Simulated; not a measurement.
# AlClH6SiSn: ladder of methods at one geometry from a Python script

How do the methods compare on AlClH6SiSn, in result and in cost? Wanted for AlClH6SiSn: a ladder of methods at one geometry. SMILES: [SiH3][Al]([Cl])[SnH3].

Program: the Python package of the program. The levels of theory stand in the script. These are calculated values, not measurements.

**1. The structure**

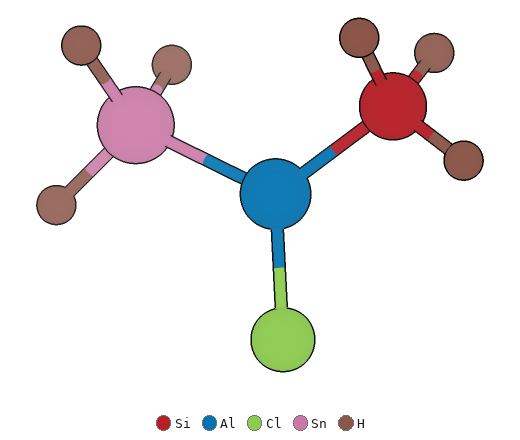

The starting structure, viewed from a chosen angle; silicon red, aluminium blue, chlorine green, tin pink, hydrogen brown.

No structure file is read: the coordinates are typed or built in the script.

**2. The script**

The input, run_methods.py:

```python
'''AlClH6SiSn at several levels of theory.'''

import warnings

import dft as az
from ase import Atoms

warnings.simplefilter('ignore', az.DeckWarning)

atoms = Atoms(['Si', 'Al', 'Cl', 'Sn', 'H', 'H', 'H', 'H', 'H', 'H'], positions=[
    (0.0164, 1.3038, -1.6946),
    (0.9253, -0.1113, -0.1201),
    (3.0674, -0.5189, -0.1809),
    (-0.5195, -1.2351, 1.71),
    (-1.0454, 0.615, -2.5007),
    (-0.6627, 2.496, -1.0116),
    (1.0428, 1.8494, -2.6053),
    (-1.781, -2.2, 0.9204),
    (0.3987, -2.2467, 2.7815),
    (-1.3589, -0.0034, 2.7043),
])
geometry = az.Crystal.molecule_from_ase(atoms)

calculation = geometry.calculation().basis(gaussian='def2-SVP')

methods = ['mp2', 'ccsd', 'ccsd_t']
reports = [calculation.correlation(m).run().report for m in methods]
print(f'Hartree-Fock reference {reports[0]["reference_energy_ev"] / 27.211386246:.6f} Ha')
best = reports[-1]['free_energy_ev'] - reports[-1]['reference_energy_ev']
for method, each in zip(methods, reports):
    gained = each['free_energy_ev'] - each['reference_energy_ev']
    print(f'{method:8s} total {each["free_energy_ev"] / 27.211386246:.6f} Ha  correlation {gained:9.4f} eV  ({100 * gained / best:.1f} % of the last)')
```

**3. The input behind the calls**

The package turns the script's settings into the engine's input (first run):

```yaml
crystal:
  periodic: [false, false, false]
  atoms:
    - { symbol: Si, position_ang: [0.0164, 1.3038, -1.6946] }
    - { symbol: Al, position_ang: [0.9253, -0.1113, -0.1201] }
    - { symbol: Cl, position_ang: [3.0674, -0.5189, -0.1809] }
    - { symbol: Sn, position_ang: [-0.5195, -1.2351, 1.71] }
    - { symbol: H, position_ang: [-1.0454, 0.615, -2.5007] }
    - { symbol: H, position_ang: [-0.6627, 2.496, -1.0116] }
    - { symbol: H, position_ang: [1.0428, 1.8494, -2.6053] }
    - { symbol: H, position_ang: [-1.781, -2.2, 0.9204] }
    - { symbol: H, position_ang: [0.3987, -2.2467, 2.7815] }
    - { symbol: H, position_ang: [-1.3589, -0.0034, 2.7043] }
basis:
  gaussian:
    orbitals: def2-SVP
correlation:
  method: mp2
```

**4. The run**

The run is started by

```bash
$ python run_methods.py
```

Output:

```text
Hartree-Fock reference -1206.916550 Ha
mp2      total -1207.326191 Ha  correlation  -11.1469 eV  (83.5 % of the last)
ccsd     total -1207.394942 Ha  correlation  -13.0177 eV  (97.5 % of the last)
ccsd_t   total -1207.407351 Ha  correlation  -13.3554 eV  (100.0 % of the last)
```

Wall time 34 s (1 thread of Arm Neoverse V1, shared host); peak memory 0.55 GiB.

**5. Inputs of later runs**

The engine's inputs for the other runs:

Run 2, against run 1:

```diff
@@ -18 +18 @@
-  method: mp2
+  method: ccsd
```

Run 3, against run 1:

```diff
@@ -18 +18 @@
-  method: mp2
+  method: ccsd_t
```

**6. The engine's runs**

From the records of these 3 runs:

| run | method | energy (eV) | iterations in all | CPU time (s) |
| --- | --- | --- | --- | --- |
| 1 | mp2 | -32853.0193 | 11 | 2.7 |
| 2 | ccsd | -32854.8901 | 17 | 11 |
| 3 | ccsd_t | -32855.2278 | 17 | 19 |

Correlation energies (total less mean field):

| method | correlation (eV) | share of the last | miss against the last (eV) | CPU time (s) |
| --- | --- | --- | --- | --- |
| mp2 | -11.147 | 83.5 % | +2.208 | 2.7 |
| ccsd | -13.018 | 97.5 % | +0.338 | 11 |
| ccsd_t | -13.355 | 100.0 % | +0.000 | 19 |

**7. Summary of results**

```
                    quantity       value
               runs compared           3
correlation energy, last run  -13.355 eV
```

In words: mp2 catches 83 % of the correlation energy of ccsd_t. In CPU time, run 3 (ccsd_t) cost about 7.3 times as much as run 1 (mp2). What to keep in mind:
- The geometry is a force-field or estimated start, not a minimum of this method, and the basis set is short of its limit. A lower total doesn't mark the better method: functionals have no common bound, and MP2 and coupled cluster aren't variational.
- def2 sets replace the cores of elements past krypton by effective core potentials.
- Inner cores stay frozen; a filled d shell under the valence of the heavier atoms is correlated with it.
